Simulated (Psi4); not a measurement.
# PH (SMILES [PH]): a chain of runs

Wanted: a geometry optimisation (triplet PH, UB3LYP-D4/6-311G**), then a single-point energy (doublet PH+, UB3LYP-D4/6-311G**), then a structure relaxation (doublet PH+, UB3LYP-D4/6-311G**), then a single-point energy (triplet PH, UB3LYP-D4/6-311G**) of HP. 

The results are computed with Psi4 1.11.

## (1) The system as given

PH: 2 atoms, total charge 0, spin state triplet. As SMILES, `[PH]`. The shape is that of a GFN2-xTB optimisation. The run starts from this shape.

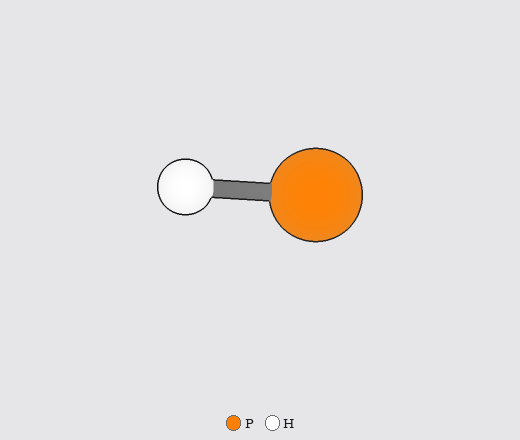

The structure, seen from a chosen angle (phosphorus orange, hydrogen white).

## (2) A structure relaxation at UB3LYP-D4/6-311G(d,p) (density fitting) (run 1)

hp.dat reads:

```
memory 1.6 GB

molecule geom {
  0 3
  P      0.00000000     0.00000000     0.00000000
  H      0.00000000     0.00000000     2.64385913
  units bohr
}

set basis 6-311G**
set reference uks

optimize('b3lyp-d4')
```

Launch:

```bash
$ psi4 -i hp.dat -o hp.out -n 1
```

hp.out:

```text
Psi4 1.11 release

gradient() will perform analytic gradient computation.

   => Loading Basis Set <=

    Name: 6-311G**
    Role: ORBITAL
    Keyword: BASIS

   => B3LYP-D4(BJ,EEQ)ATM: Empirical Dispersion <=

        a1 =       0.408680
        a2 =       4.538071
       alp =      16.000000
        s6 =       1.000000
        s8 =       2.029294
        s9 =       1.000000
        ga =       3.000000
        gc =       2.000000
        wf =       6.000000

         ---------------------------------------------------------
                                   SCF
                              UKS Reference
                        1 Threads,   1525 MiB Core
         ---------------------------------------------------------

  ==> Geometry <==

    Molecular point group: c2v
    Full point group: C_inf_v

    Geometry (in Bohr), charge = 0, multiplicity = 3:

       Center              X                  Y                   Z               Mass
    ------------   -----------------  -----------------  -----------------  -----------------
         P            0.000000000000     0.000000000000    -0.083315046572    30.973761998420
         H            0.000000000000     0.000000000000     2.560544083428     1.007825032230

  Running in c2v symmetry.

  Rotational constants: A = ************  B =      8.82345  C =      8.82345 [cm^-1]
  Rotational constants: A = ************  B = 264520.43248  C = 264520.43248 [MHz]
  Nuclear repulsion =    5.673524670733875

  Charge       = 0
  Multiplicity = 3
  Electrons    = 16
  Nalpha       = 9
  Nbeta        = 7

  ==> Algorithm <==

  SCF Algorithm Type is DF.
  DIIS enabled.
  MOM disabled.
  Fractional occupation disabled.
  Guess Type is SAD.
  Energy threshold   = 1.00e-08
  Density threshold  = 1.00e-08
  Integral threshold = 1.00e-12

  ==> Primary Basis <==

  Basis Set: 6-311G**
    Blend: 6-311G**
    Number of shells: 16
    Number of basis functions: 32
    Number of Cartesian functions: 33
    Spherical Harmonics?: true
    Max angular momentum: 2

  ==> DFT Potential <==

   => LibXC <=

    Version 7.1.2

   => Composite Functional: B3LYP-D4BJEEQATM <=

    B3LYP-d4bjeeqatm Hyb-GGA Exchange-Correlation Functional

    Deriv               =              1
    GGA                 =           TRUE
    Meta                =          FALSE

    Exchange Hybrid     =           TRUE
    MP2 Hybrid          =          FALSE

   => Exchange Functionals <=

    0.0800   Slater exchange
    0.7200         Becke 88

   => Exact (HF) Exchange <=

    0.2000               HF

   => Correlation Functionals <=

    0.1900   Vosko, Wilk & Nusair (VWN5_RPA)
    0.8100   Lee, Yang & Parr

   => LibXC Density Thresholds  <==

    XC_HYB_GGA_XC_B3LYP:  1.00E-15

   => Molecular Quadrature <=

    Radial Scheme          =       TREUTLER
    Pruning Scheme         =           NONE
    Nuclear Scheme         =       TREUTLER

    Blocking Scheme        =         OCTREE
    BS radius alpha        =              1
    Pruning alpha          =              1
    Radial Points          =             75
    Spherical Points       =            302
    Total Points           =          43505
    Total Blocks           =            391
    Max Points             =            255
    Max Functions          =             32
    Weights Tolerance      =       1.00E-15

   => Loading Basis Set <=

    Name: (6-311G** AUX)
    Role: JKFIT
    Keyword: DF_BASIS_SCF

  ==> Integral Setup <==

  DFHelper Memory: AOs need 0.002 GiB; user supplied 1.083 GiB.
  SCF_SUBTYPE=INCORE selected. In-core MEM_DF algorithm will be used.
  Using in-core AOs.

  ==> MemDFJK: Density-Fitted J/K Matrices <==

    J tasked:                   Yes
    K tasked:                   Yes
    wK tasked:                   No
    Memory [MiB]:              1109
    Algorithm:                 Core
    Schwarz Cutoff:           1E-12
    Mask sparsity (%):       0.0000
    Fitting Condition:        1E-10

   => Auxiliary Basis Set <=

  Basis Set: (6-311G** AUX)
    Blend: CC-PVTZ-JKFIT
    Number of shells: 47
    Number of basis functions: 151
    Number of Cartesian functions: 180
    Spherical Harmonics?: true
    Max angular momentum: 4

  Cached 100.0% of DFT collocation blocks in 0.035 [GiB].

  Minimum eigenvalue in the overlap matrix is 2.7303668301E-02.
  Reciprocal condition number of the overlap matrix is 7.1875457443E-03.
    Using symmetric orthogonalization.

  ==> Pre-Iterations <==

  SCF Guess: Superposition of Atomic Densities via on-the-fly atomic UHF (no occupation information).

   -------------------------
    Irrep   Nso     Nmo
   -------------------------
     A1        17      17
     A2         1       1
     B1         7       7
     B2         7       7
   -------------------------
    Total      32      32
   -------------------------

  ==> Iterations <==

                           Total Energy        Delta E     RMS |[F,P]|

   @DF-UKS iter SAD:  -341.53968290998745   -3.41540e+02   0.00000e+00
[... 1 line left out ...]
   @DF-UKS iter   2:  -341.89252849512587   -1.68758e-02   1.12181e-02 DIIS/ADIIS
[... 1 line left out ...]
   @DF-UKS iter   4:  -341.90343275737177   -1.32449e-04   1.97184e-04 DIIS/ADIIS
[... 1 line left out ...]
   @DF-UKS iter   6:  -341.90344591421587   -3.49828e-07   7.20958e-06 DIIS
[... 1 line left out ...]
   @DF-UKS iter   8:  -341.90344593235341   -5.54792e-10   2.71259e-07 DIIS
[... 1 line left out ...]
   @DF-UKS iter  10:  -341.90344593241161   -3.29692e-12   3.96939e-09 DIIS
[... 9 lines left out ...]
   @Spin Contamination Metric:   4.789364912E-03
[... 1 line left out ...]
   @S^2 Observed:                2.004789365E+00
[... 1 line left out ...]
   @S   Observed:                1.000000000E+00
[... 40 lines left out ...]
  @DF-UKS Final Energy:  -341.90344593241161
[... 4 lines left out ...]
    One-Electron Energy =                -483.5781519898086458
[... 1 line left out ...]
    DFT Exchange-Correlation Energy =     -18.9942265799588945
[... 1 line left out ...]
    VV10 Nonlocal Energy =                  0.0000000000000000
[... 24 lines left out ...]
 Dipole X            :          0.0000000            0.0000000            0.0000000
[... 1 line left out ...]
 Dipole Z            :         -1.0672732            1.3108184            0.2435452
[... 139 lines left out ...]
	                                 ==> Convergence Check <==
[... 6 lines left out ...]
	   Step    Total Energy     Delta E     Max Force     RMS Force      Max Disp      RMS Disp   ~
[... 142 lines left out ...]
    Weights Tolerance      =       1.00E-15
[... 67 lines left out ...]
   @DF-UKS iter   0:  -341.89728665474200   -3.41897e+02   3.06291e-03
[... 1 line left out ...]
   @DF-UKS iter   2:  -341.90389564874272   -2.44383e-05   2.27320e-04 DIIS/ADIIS
[... 1 line left out ...]
   @DF-UKS iter   4:  -341.90391143747883   -7.87558e-08   5.51796e-06 DIIS
[... 1 line left out ...]
   @DF-UKS iter   6:  -341.90391144201220   -4.57703e-10   2.18564e-07 DIIS
[... 1 line left out ...]
   @DF-UKS iter   8:  -341.90391144205864   -2.04636e-12   7.09191e-09 DIIS
[... 9 lines left out ...]
   @Spin Contamination Metric:   4.813773484E-03
[... 1 line left out ...]
   @S^2 Observed:                2.004813773E+00
[... 1 line left out ...]
   @S   Observed:                1.000000000E+00
[... 33 lines left out ...]
    Final Occupation by Irrep:
             A1    A2    B1    B2
    DOCC [     5,    0,    1,    1 ]
    SOCC [     0,    0,    1,    1 ]
    NA   [     5,    0,    2,    2 ]
    NB   [     5,    0,    1,    1 ]

  @DF-UKS Final Energy:  -341.90391144205864

   => Energetics <=

    Nuclear Repulsion Energy =              5.5372318756966878
    One-Electron Energy =                -483.3021611623918830
    Two-Electron Energy =                 154.8480461566462054
    DFT Exchange-Correlation Energy =     -18.9866277289880721
    Empirical Dispersion Energy =          -0.0004005830216069
    VV10 Nonlocal Energy =                  0.0000000000000000
    Total Energy =                       -341.9039114420586429

  UHF NO Occupations:
  HONO-2 :    5 A1 1.9979158
  HONO-1 :    2 B1 1.0000000
  HONO-0 :    2 B2 1.0000000
  LUNO+0 :    6 A1 0.0020842
  LUNO+1 :    7 A1 0.0003236
  LUNO+2 :    3 B2 0.0000005
  LUNO+3 :    3 B1 0.0000005

Computation Completed

Properties will be evaluated at   0.000000,   0.000000,   0.000000 [a0]

Properties computed using the SCF density matrix

 Multipole Moments:

 ------------------------------------------------------------------------------------
     Multipole            Electronic (a.u.)      Nuclear  (a.u.)        Total (a.u.)
 ------------------------------------------------------------------------------------

 L = 1.  Multiply by 2.5417464519 to convert [e a0] to [Debye]
 Dipole X            :          0.0000000            0.0000000            0.0000000
 Dipole Y            :          0.0000000            0.0000000            0.0000000
 Dipole Z            :         -1.1208907            1.3430827            0.2221920
 Magnitude           :                                                    0.2221920

 ------------------------------------------------------------------------------------

	total time  =          0 seconds =       0.00 minutes

         ------------------------------------------------------------
                                   SCF GRAD
         ------------------------------------------------------------

  ==> Geometry <==

    Molecular point group: c2v
    Full point group: C_inf_v

    Geometry (in Bohr), charge = 0, multiplicity = 3:

       Center              X                  Y                   Z               Mass
    ------------   -----------------  -----------------  -----------------  -----------------
         P            0.000000000000     0.000000000000    -0.085365753644    30.973761998420
         H            0.000000000000     0.000000000000     2.623569024009     1.007825032230

  Nuclear repulsion =    5.537231875696688

  ==> Basis Set <==

  Basis Set: 6-311G**
    Blend: 6-311G**
    Number of shells: 16
    Number of basis functions: 32
    Number of Cartesian functions: 33
    Spherical Harmonics?: true
    Max angular momentum: 2

  ==> DFJKGrad: Density-Fitted SCF Gradients <==

    Gradient:                    1
    J tasked:                  Yes
    K tasked:                  Yes
    wK tasked:                  No
    Integrals threads:           1
    Memory [MiB]:             1144
    Schwarz Cutoff:          1E-12
    Fitting Condition:       1E-10

   => Auxiliary Basis Set <=

  Basis Set: (6-311G** AUX)
    Blend: CC-PVTZ-JKFIT
    Number of shells: 47
    Number of basis functions: 151
    Number of Cartesian functions: 180
    Spherical Harmonics?: true
    Max angular momentum: 4

  ==> DFT Potential <==

   => LibXC <=

    Version 7.1.2

   => Composite Functional: B3LYP-D4BJEEQATM <=

    B3LYP-d4bjeeqatm Hyb-GGA Exchange-Correlation Functional

    Deriv               =              1
    GGA                 =           TRUE
    Meta                =          FALSE

    Exchange Hybrid     =           TRUE
    MP2 Hybrid          =          FALSE

   => Exchange Functionals <=

    0.0800   Slater exchange
    0.7200         Becke 88

   => Exact (HF) Exchange <=

    0.2000               HF

   => Correlation Functionals <=

    0.1900   Vosko, Wilk & Nusair (VWN5_RPA)
    0.8100   Lee, Yang & Parr

   => LibXC Density Thresholds  <==

    XC_HYB_GGA_XC_B3LYP:  1.00E-15

   => Molecular Quadrature <=

    Radial Scheme          =       TREUTLER
    Pruning Scheme         =           NONE
    Nuclear Scheme         =       TREUTLER

    Blocking Scheme        =         OCTREE
    BS radius alpha        =              1
    Pruning alpha          =              1
    Radial Points          =             75
    Spherical Points       =            302
    Total Points           =          43505
    Total Blocks           =            389
    Max Points             =            255
    Max Functions          =             32
    Weights Tolerance      =       1.00E-15

  -Total Gradient:
     Atom            X                  Y                   Z
    ------   -----------------  -----------------  -----------------
       1        0.000000000000     0.000000000000     0.000186859861
       2        0.000000000000    -0.000000000000    -0.000186983667

	total time  =          0 seconds =       0.00 minutes

    			-----------------------------------------

    			 OPTKING 3.0: for geometry optimizations

    			        with contributions from

    			-----------------------------------------

	                            ===> Fragment 1 <==

	 Z (Atomic Numbers)          Masses                          Geom
	      15.000000            30.973762          0.00000000  0.00000000 -0.08536575
	       1.000000             1.007825          0.00000000  0.00000000  2.62356902

	 - Coordinate -           - BOHR/RAD -       - ANG/DEG -
	 R(1,2)           =         2.708935           1.433507

	        --- Internal Coordinate Step in ANG or DEG, aJ/ANG or AJ/DEG ---
	-------------------------------------------------------------------------------
	           Coordinate      Previous         Force          Change          New
	           ----------      --------        ------          ------        ------
	               R(1,2)       1.43351        0.00154        0.00045       1.43396
	-------------------------------------------------------------------------------

	                                 ==> Convergence Check <==

	Measures of convergence in internal coordinates in au.

	Criteria marked as inactive (o), active & met (*), and active & unmet ( ).

	----------------------------------------------------------------------------------------------
	   Step    Total Energy     Delta E     Max Force     RMS Force      Max Disp      RMS Disp
	----------------------------------------------------------------------------------------------
	  Convergence Criteria     1.00e-06 *    3.00e-04 *             o    1.20e-03 *             o
	----------------------------------------------------------------------------------------------
	     2    -341.90391144   -4.66e-04      1.87e-04 *    1.87e-04 o    8.49e-04 *    8.49e-04 o  ~
	----------------------------------------------------------------------------------------------

Next Geometry in Ang
	Fragment 1 (Ang)

	    P   0.0000000000   0.0000000000  -0.0453982584
	    H   0.0000000000   0.0000000000   1.3885575851

    Final optimized geometry and variables:
    Molecular point group: c2v
    Full point group: C_inf_v

    Geometry (in Bohr), charge = 0, multiplicity = 3:

    P            0.000000000000     0.000000000000    -0.085365753644
    H            0.000000000000     0.000000000000     2.623569024009

    Psi4 run time: 0:00:03.44
```

Standard output:

```text
Optimizer: Optimization complete!
```

Run time: 4.2 s. Hardware: 1 thread of Intel Xeon 6975P-C (Granite Rapids), shared host; peak memory 0.26 GiB.

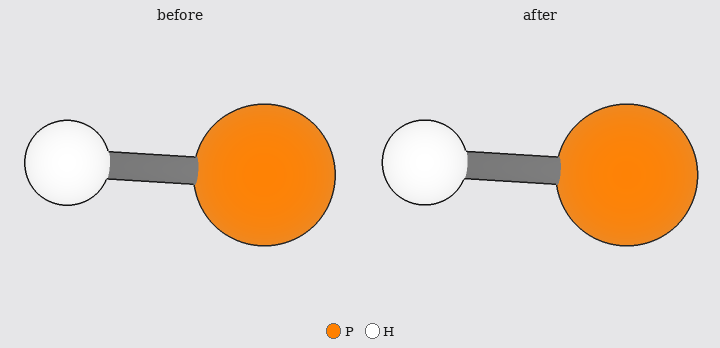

Before and after, at one scale.

After the run. Bond lengths: P1–H2 1.434 Å.

## (3) The doublet cation: the energy at UB3LYP-D4/6-311G(d,p) (density fitting) (run 2)

job.py reads:

```python
import psi4

psi4.set_memory('1600 MB')
psi4.set_num_threads(1)
psi4.core.set_output_file('output.dat', False)

geom = psi4.geometry("""
1 2
P      0.000000     0.000000    -0.001085
H      0.000000     0.000000     1.432421
symmetry c1
""")

options = {'basis': '6-311G**', 'reference': 'uks'}
psi4.set_options(options)

E, wfn = psi4.energy("b3lyp-d4", return_wfn=True)
print('E =', round(E, 9))
```

Launch:

```bash
$ python job.py
```

output.dat (excerpt; [...] marks lines left out):

```text
[...]
  Running in c1 symmetry.
[...]
  Nuclear repulsion =    5.537233998357872
[...]
  Multiplicity = 2
[...]
  Nalpha       = 8
  Nbeta        = 7
[...]
    Number of basis functions: 32
[...]
   @DF-UKS iter   1:  -341.51915974385543    1.10943e-02   8.40605e-03 DIIS/ADIIS
[...]
   @DF-UKS iter   7:  -341.52971183802850   -1.04762e-08   8.12968e-07 DIIS
[...]
   @S^2 Observed:                7.530577196E-01
[...]
    Orbital Energies [Eh]
    ---------------------
    Alpha Occupied:
       1A    -77.470907     2A     -6.957282     3A     -5.125189
       4A     -5.120300     5A     -5.110256     6A     -0.944111
       7A     -0.659161     8A     -0.571092
    Alpha Virtual:
       9A     -0.488734    10A     -0.235070    11A     -0.080633
      12A     -0.058371    13A     -0.054360    14A     -0.023904
      15A      0.204276    16A      0.263795    17A      0.272935
      18A      0.289164    19A      0.295830    20A      0.503581
      21A      1.055433    22A      1.056644    23A      1.119732
      24A      1.172993    25A      1.174105    26A      1.685879
[...]
  @DF-UKS Final Energy:  -341.52971183802850
   => Energetics <=
    Nuclear Repulsion Energy =              5.5372339983578724
    One-Electron Energy =                -477.5187368246759547
    Two-Electron Energy =                 149.2033613907822769
    DFT Exchange-Correlation Energy =     -18.7513830696011112
    Empirical Dispersion Energy =          -0.0001873328916479
    VV10 Nonlocal Energy =                  0.0000000000000000
    Total Energy =                       -341.5297118380285610
[...]
 Multipole Moments:
 ------------------------------------------------------------------------------------
     Multipole            Electronic (a.u.)      Nuclear  (a.u.)        Total (a.u.)
 ------------------------------------------------------------------------------------
 L = 1.  Multiply by 2.5417464519 to convert [e a0] to [Debye]
 Dipole X            :          0.0000000            0.0000000            0.0000000
 Dipole Y            :         -0.0000000            0.0000000           -0.0000000
 Dipole Z            :         -0.9746220            1.3430822            0.3684602
 Magnitude           :                                                    0.3684602
[...]
```

Standard output:

```text
E = -341.529711838
```

Run time: 2.9 s. Hardware: 1 thread of Intel Xeon 6975P-C (Granite Rapids), shared host; peak memory 0.24 GiB.

[end of part 1 of 2]
